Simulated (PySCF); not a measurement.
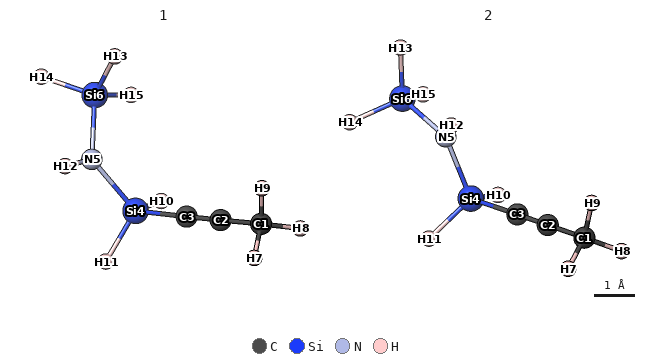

Two geometries of C₃H₉NSi₂, drawn at one scale. One is the start of a relaxation, the other its converged end. A ball-and-stick model, seen from a free direction.

Level of theory: PBE0-D3(BJ)/def2-SVP geometry optimisation, gas phase in PySCF. 

> Which of the two is the end point?

Structure 1 is the relaxed one. The start comes from GFN2-xTB. H12 moves most after the best rigid fit: 1.89 Å. Largest moves by element: H 1.89 Å, N 0.94 Å, Si 0.50 Å, C 0.38 Å. Some distances before and after: Si6–H13 1.463 → 1.498 Å, Si6–H15 1.463 → 1.492 Å, Si6–H14 1.469 → 1.496 Å, Si4–H10 1.466 → 1.491 Å. Among the angles between lasting bonds that change: C3–Si4–N5 105.5° → 113.3°, N5–Si6–H13 105.9° → 113.5°, H13–Si6–H15 112.2° → 108.6°. Among other motions, groups turn about Si4–N5 by about 70°, N5–Si6 by about 55°. The energy falls by 0.148 eV in 17 geometry steps. The largest force component goes from 1.6 to 0.014 eV/Å. The run took roughly 120 core-seconds on a shared host.
